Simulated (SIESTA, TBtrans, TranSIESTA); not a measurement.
# Transport through 2 layers of W in Cu(111), on the host's in-plane sites (partly relaxed at zero bias, lead layers held)

Which level of theory is enough for the transmission of 2 layers of W in Cu(111), on the host's in-plane sites (partly relaxed at zero bias, lead layers held)? The current runs along the third cell vector; the first and last atoms are layers of the leads.

Program: SIESTA 5.4.2, TranSIESTA 5.4.2 and TBtrans 5.4.2. Level of theory: PBE, numerical atomic orbitals (DZP), PseudoDojo norm-conserving files converted to PSML; periodic bulk run, in the first sound run; inputs show where later runs differ. Results are calculated unless marked as measured.

In doubt: a PseudoDojo file used here is known to give poor structures and forces, which bears on pressures, cells, forces and phonons.

## (1) Starting point

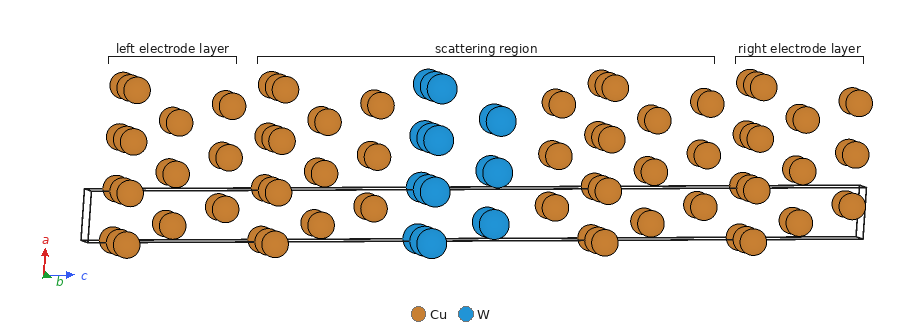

The starting structure, seen from the side, with the c axis across the page (copper orange, tungsten blue). 3×2×1 cells are drawn. Some periodic images of atoms are drawn too.

The cell holds 15 atoms: 13 Cu and 2 W. Its edges and angles: a = 2.574 Å, b = 2.574 Å, c = 32.925 Å, α = 90.0°, β = 90.0°, γ = 60.0°. Regions: left electrode layer, 3 atoms (3 Cu); scattering region, 9 atoms (7 Cu and 2 W); right electrode layer, 3 atoms (3 Cu). The structure's axis is c.

## (2) Relaxation with the leads held

Contact distances set the coupling to the leads, so they are relaxed before any transport step; the lead layers are held so that they stay copies of the electrode cell.

Input file RELAX.fdf:

```
SystemLabel RELAX
NumberOfAtoms 15
NumberOfSpecies 2
%block ChemicalSpeciesLabel
  1 29 Cu
  2 74 W
%endblock ChemicalSpeciesLabel
LatticeConstant 1.0 Ang
%block LatticeVectors
  2.573869 0.000000 0.000000
  1.286934 2.229036 0.000000
  0.000000 0.000000 32.925245
%endblock LatticeVectors
AtomicCoordinatesFormat Ang
%block AtomicCoordinatesAndAtomicSpecies
  0.000000 0.000000 1.050777 1
  1.286934 0.743012 3.152332 1
  2.573869 1.486024 5.253887 1
  0.000000 0.000000 7.355442 1
  1.286934 0.743012 9.456997 1
  2.573869 1.486024 11.558552 1
  0.000000 0.000000 14.010587 2
  1.286934 0.743012 16.813103 2
  2.573869 1.486024 19.265138 1
  0.000000 0.000000 21.366693 1
  1.286934 0.743012 23.468248 1
  2.573869 1.486024 25.569803 1
  0.000000 0.000000 27.671357 1
  1.286934 0.743012 29.772912 1
  2.573869 1.486024 31.874467 1
%endblock AtomicCoordinatesAndAtomicSpecies
XC.Functional GGA
XC.Authors PBE
PAO.BasisSize DZP
PAO.EnergyShift 0.01 Ry
PAO.SplitNorm 0.15
Mesh.Cutoff 250 Ry
ElectronicTemperature 800 K
Spin non-polarized
MaxSCFIterations 70
SCF.MustConverge true
SCF.DM.Tolerance 0.001
SCF.H.Tolerance 0.01 eV
SCF.Mixer.Method Pulay
SCF.Mixer.Weight 0.05
SCF.Mixer.History 10
WriteMullikenPop 1
%block kgrid.MonkhorstPack
  6 0 0 0.0
  0 6 0 0.0
  0 0 2 0.0
%endblock kgrid.MonkhorstPack
Diag.ParallelOverK true
MD.TypeOfRun Broyden
MD.Steps 16
MD.MaxForceTol 0.08 eV/Ang
MD.MaxDispl 0.15 Ang
Geometry.Must.Converge false
WriteForces true
WriteMDXmol true
%block Geometry.Constraints
  atom [1 -- 3]
  atom [13 -- 15]
%endblock Geometry.Constraints
```

Run with:

```bash
$ OMP_NUM_THREADS=1 mpirun -n 4 siesta RELAX.fdf > relax.out
```

The log of the run:

```text
[set-up: chosen lines alone; mixer, timer, moment and ruler lines and repeats of a warning are left out throughout]
                           *  WELCOME TO SIESTA  *
reinit: Reading from file RELAX.fdf
reinit: System Label: RELAX
Semicore shell(s) with  8 electrons included in the valence for Cu
Semicore shell(s) with  8 electrons included in the valence for W
%block PAO.Basis                 # Define Basis set
# WARNING: This information might be incomplete!
Cu                    5                    # Species label, number of l-shells
 n=3   0   1                         # n, l, Nzeta
   2.152
   1.000
 n=4   0   2                         # n, l, Nzeta
   6.292      4.520
   1.000      1.000
 n=3   1   1                         # n, l, Nzeta
   2.384
   1.000
 n=4   1   1                         # n, l, Nzeta
   6.292
   1.000
 n=3   2   2                         # n, l, Nzeta
   4.057      2.474
   1.000      1.000
W                     5                    # Species label, number of l-shells
 n=5   0   1                         # n, l, Nzeta
   2.777
   1.000
 n=6   0   2                         # n, l, Nzeta
   6.681      4.937
[... further lines left out ...]
   scf:   66   -71181.489242   -71181.493332   -71181.612473  0.018874 -1.269074  0.672071
   scf:   67   -71181.498078   -71181.496999   -71181.616061  0.005027 -1.276559  0.124169
   scf:   68   -71181.497634   -71181.497375   -71181.616483  0.003101 -1.280534  0.098666
   scf:   69   -71181.497804   -71181.497611   -71181.616802  0.002208 -1.284799  0.047740
   scf:   70   -71181.497899   -71181.497790   -71181.617130  0.002887 -1.288862  0.046645
SCF_NOT_CONV: SCF did not converge in maximum number of steps (required).
[...]
Stopping Program from Node:    0
```

Wall time 6.1 min (4 MPI ranks of Arm Neoverse V2, shared host); peak memory 0.88 GiB.

The run stopped without converging, so none of its numbers is a property of the system.

One of the self-consistent cycles on the way hit its cap; the geometry one move past that of the least force is carried on.

## (3) One principal layer of the lead

This step: PBE, numerical atomic orbitals (DZP), PseudoDojo norm-conserving files converted to PSML; periodic bulk run (SIESTA 5.4.2).

System of this step: principal layer of the lead. Symmetry: Fm-3m, No. 225, cubic system. The conventional cell has a = 3.640 Å, b = 3.640 Å, c = 3.640 Å, α = 90.00°, β = 90.00°, γ = 90.00°. Cu has 12 Cu at 2.57 Å nearest.

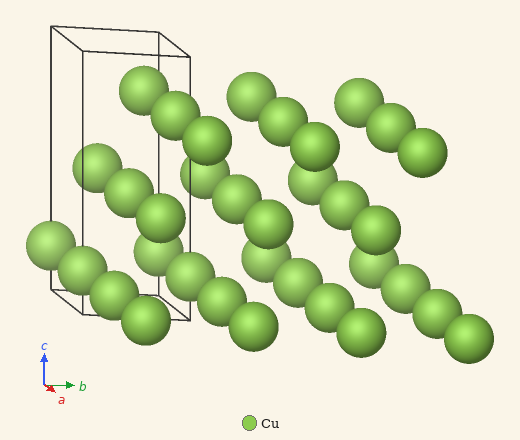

The cell of this step (copper green). 3×3×1 cells are drawn. Some periodic images of atoms are drawn too.

The half-infinite leads enter through self-energies, which come from the Hamiltonian of one bulk principal layer. This run also gives the lead's Fermi level, to which the junction is matched.

Input file ELEC.fdf:

```
SystemLabel ELEC
NumberOfAtoms 3
NumberOfSpecies 2
%block ChemicalSpeciesLabel
  1 29 Cu
  2 74 W
%endblock ChemicalSpeciesLabel
LatticeConstant 1.0 Ang
%block LatticeVectors
  2.573869 0.000000 0.000000
  1.286934 2.229036 0.000000
  0.000000 0.000000 6.304665
%endblock LatticeVectors
AtomicCoordinatesFormat Ang
%block AtomicCoordinatesAndAtomicSpecies
  0.000000 0.000000 1.050777 1
  1.286934 0.743012 3.152332 1
  2.573869 1.486024 5.253887 1
%endblock AtomicCoordinatesAndAtomicSpecies
XC.Functional GGA
XC.Authors PBE
PAO.BasisSize DZP
PAO.EnergyShift 0.01 Ry
PAO.SplitNorm 0.15
Mesh.Cutoff 300 Ry
ElectronicTemperature 300 K
Spin non-polarized
MaxSCFIterations 200
SCF.MustConverge true
SCF.DM.Tolerance 0.0001
SCF.H.Tolerance 0.001 eV
SCF.Mixer.Method Pulay
SCF.Mixer.Weight 0.05
SCF.Mixer.History 10
WriteMullikenPop 1
%block kgrid.MonkhorstPack
  10 0 0 0.0
  0 10 0 0.0
  0 0 16 0.0
%endblock kgrid.MonkhorstPack
Diag.ParallelOverK true
TS.HS.Save true
TS.DE.Save true
```

Run with:

```bash
$ OMP_NUM_THREADS=1 mpirun -n 4 siesta ELEC.fdf > dzp.lead.out
```

The log of the run:

```text
[set-up: chosen lines alone; mixer, timer, moment and ruler lines and repeats of a warning are left out throughout]
                           *  WELCOME TO SIESTA  *
reinit: Reading from file ELEC.fdf
reinit: System Label: ELEC
Semicore shell(s) with  8 electrons included in the valence for Cu
Semicore shell(s) with  8 electrons included in the valence for W
%block PAO.Basis                 # Define Basis set
# WARNING: This information might be incomplete!
Cu                    5                    # Species label, number of l-shells
 n=3   0   1                         # n, l, Nzeta
   2.152
   1.000
 n=4   0   2                         # n, l, Nzeta
   6.292      4.520
   1.000      1.000
 n=3   1   1                         # n, l, Nzeta
   2.384
   1.000
 n=4   1   1                         # n, l, Nzeta
   6.292
   1.000
 n=3   2   2                         # n, l, Nzeta
   4.057      2.474
   1.000      1.000
W                     5                    # Species label, number of l-shells
 n=5   0   1                         # n, l, Nzeta
   2.777
   1.000
 n=6   0   2                         # n, l, Nzeta
   6.681      4.937
   1.000      1.000
 n=5   1   1                         # n, l, Nzeta
   3.293
   1.000
 n=6   1   1                         # n, l, Nzeta
   6.681
   1.000
 n=5   2   2                         # n, l, Nzeta
   5.647      3.913
   1.000      1.000
%endblock PAO.Basis
siesta: System type = bulk
initatomlists: Number of atoms, orbitals, and projectors:      3    57    54
redata: Spin configuration                          = none
redata: Mesh Cutoff                                 =   300.0000 Ry
redata: Max. number of SCF Iter                     =      200
Total number of electrons:    57.000000
siesta: k-grid: Number of k-points = 860
Attempting to read DM from file... Failed...
InitMesh: MESH = 24 x 24 x 72 = 41472
InitMesh: Mesh cutoff (required, used) =   300.000   320.398 Ry
[...]
iscf     Eharris(eV)        E_KS(eV)     FreeEng(eV)     dDmax    Ef(eV) dHmax(eV)
   scf:    1   -15344.131937   -15433.377579   -15433.385290  1.852031  3.752233 26.736284
   scf:    2   -15457.492676   -15445.823510   -15445.830769  0.358534  2.918923 22.424273
   scf:    3   -15483.107431   -15474.978180   -15474.980257  1.241837 -0.849146  0.224823
   scf:    4   -15474.995008   -15474.990156   -15474.992374  0.023111 -0.817094  0.262112
   scf:    5   -15474.980132   -15474.987189   -15474.989606  0.070566 -0.986134  0.273293
   scf:    6   -15474.995264   -15474.992288   -15474.994626  0.016340 -0.992355  0.074581
   scf:    7   -15474.987157   -15474.990872   -15474.993134  0.008142 -1.040005  0.177979
   scf:    8   -15474.993247   -15474.992580   -15474.994893  0.005737 -1.014231  0.011071
mix: Pulay -- inversion failed, > SVD [rank/size] 4 / 7
   scf:    9   -15474.992582   -15474.992583   -15474.994900  0.000868 -1.014512  0.002954
   scf:   10   -15474.992583   -15474.992583   -15474.994900  0.000024 -1.014362  0.002208
   scf:   11   -15474.992583   -15474.992583   -15474.994900  0.000024 -1.014256  0.002043
   scf:   12   -15474.992583   -15474.992583   -15474.994900  0.000310 -1.012719  0.000623
   scf:   13   -15474.992583   -15474.992584   -15474.994899  0.000277 -1.013174  0.003967
   scf:   14   -15474.992583   -15474.992583   -15474.994900  0.000167 -1.012782  0.000613
   scf:   15   -15474.992583   -15474.992583   -15474.994900  0.000033 -1.012716  0.000002
SCF Convergence by DM+H criterion
max |DM_out - DM_in|         :     0.0000325302
max |H_out - H_in|      (eV) :     0.0000022300
SCF cycle converged after 15 iterations
[...]
siesta: E_KS(eV) =           -15474.9926
[...]
Max    0.000018    constrained
[...]
siesta: Final energy (eV):
siesta:  Band Struct. =   -2094.296910
siesta:       Kinetic =    7095.382599
siesta:       Hartree =    4651.602925
siesta:         Edftu =       0.000000
siesta:       Eso     =       0.000000
siesta:    Ext. field =       0.000000
siesta:         Exch. =   -1806.920002
siesta:         Corr. =     -95.827488
siesta:     Bulk bias =       0.000000
siesta:   Exch.-corr. =   -1902.747491
siesta:  Ion-electron =  -16525.326271
siesta:       Ion-ion =   -8793.904346
siesta:       Ekinion =       0.000000
siesta: D3 dispersion =       0.000000
siesta:         Total =  -15474.992583
siesta:         Fermi =      -1.012716
[...]
WARNING: BASIS_ENTHALPY and BASIS_HARRIS_ENTHALPY files are deprecated. They will be removed in future releases.
[...]
Mulliken Atomic Populations:
Atom #   charge [q] valence [e]  Species
     1    -0.000000   19.000000  Cu
     2     0.000000   19.000000  Cu
     3    -0.000000   19.000000  Cu
--------------------
 Total     0.000000
[...]
Job completed
Job completed
```

It took 12 s on 4 MPI ranks; peak memory 0.67 GiB.

This step gave:

```
free energy                                    : -15474.9949 eV
Fermi energy                                   : -1.013 eV
orbitals                                       : 57
largest coupling past the next principal layer : 0 eV
```

SIESTA lists orbital radii in bohr. The longest on the lead's atoms, 6.29 bohr, is 3.33 Å, so two such orbitals overlap up to 6.66 Å; the nearest atoms of layers two apart are 8.54 Å apart. The projectors of the pseudopotentials let the Hamiltonian reach a little farther than the overlap.

A principal layer may touch only the next one. The stored Hamiltonian has no element past the next layer.

(Continued in part 2 of 3.)

[Logs are printed without paths, hosts, clocks, repeated set-up lines and the standing remarks that a program may print on its own settings, such as how far it seeks lower states.]

[Hosts, paths, dates, database ids (printed as entryN), source tags and the programs' standing remarks are cut or masked in the printed files.]

[The hand estimate by Mott's formula is printed only where it lies within 25 % of the full integral.]
